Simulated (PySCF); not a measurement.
## Electronic structure of C$_{4}$H$_{9}$FGe in real space

Input file:

```
{"job": {"kind": "uv", "xc": "B3LYP", "basis": "def2-SVPD", "ip": true}, "charge": 0, "multiplicity": 1}
F     -1.163011     1.415293     1.255105
C     -0.525490     1.222881     0.035335
C     -0.937369    -0.123459    -0.535753
C     -0.230856    -1.241842     0.236831
C      1.282373    -0.987964     0.239446
Ge     1.423108     0.976220     0.372468
H     -0.797734     2.060269    -0.626403
H     -0.637856    -0.154229    -1.599103
H     -2.034795    -0.228191    -0.504631
H     -0.610001    -1.233438     1.272381
H     -0.480677    -2.230728    -0.180535
H      1.801234    -1.515218     1.052382
H      1.740518    -1.311445    -0.709196
H      2.314356     1.598184    -0.721162
H      1.833468     1.502781     1.756721
```

Command:

```sh
OMP_NUM_THREADS=1 python probes_run.py task.json out
```

Geometry: PBE0-D3(BJ)/def2-SVP.

Level of theory: PySCF 2.14.0, B3LYP/def2-SVPD, SCF density, gas phase.

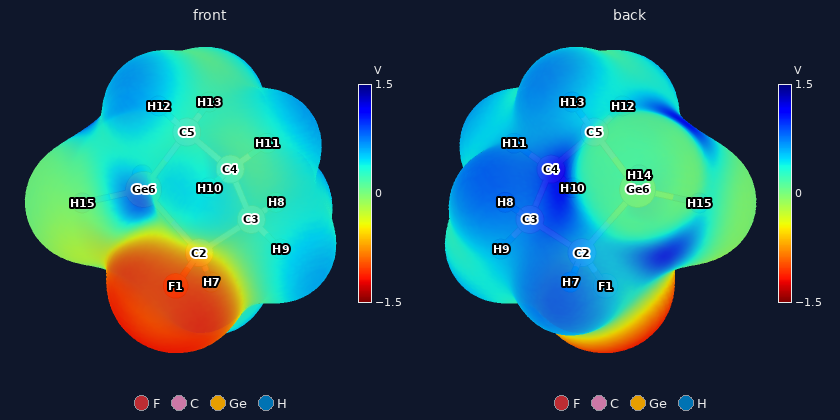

Figure 1. The electrostatic potential painted on the density surface at 0.002 e/bohr³, seen from the front and from behind; the colour scale runs from red (negative) to blue (positive).

Question: Describe the electrostatic potential map.

Answer: The most negative region (about −1.1 V) lies over F1, the most positive (about +1.1 V) over Ge6.

Question: How polar is the molecule by this calculation?

Answer: Its dipole moment is 1.88 D.

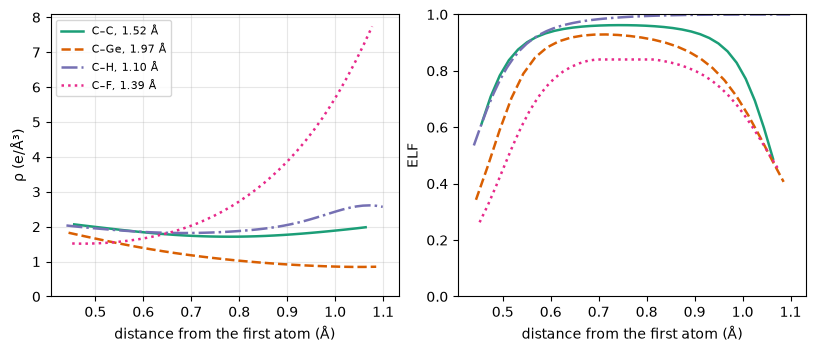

Figure 2. Total electron density and ELF along straight lines between neighbouring atoms. The curves leave out the atomic cores.

Question: Compare the contacts.

Answer: C–C (1.52 Å): the density is about 1.7 e/Å³ at the midpoint; the ELF peaks at about 0.95 between the atoms (a covalent bond).
C–Ge (1.97 Å): the density is about 0.86 e/Å³ at the midpoint; the ELF peaks at about 0.95 in the valence shell of C, 0.7 Å from its nucleus, and is about 0.70 at the midpoint.
C–H (1.10 Å): the density is about 1.9 e/Å³ at the midpoint; the ELF climbs to about 1 towards the hydrogen, as it does in any bond to H (an ordinary covalent bond to hydrogen).
C–F (1.39 Å): ρ at the midpoint is about 2 e/Å³, with its minimum of 1.5 e/Å³ about 0.5 Å from C; the ELF peaks at about 0.85 between the atoms: a polar covalent bond.

The TDDFT B3LYP/def2-SVPD run behind this (15 atoms in its input) took 2.6 min of wall time on one thread of Arm Neoverse V1, with a peak memory of 1 GiB. The host was shared with other jobs, which can slow a run.
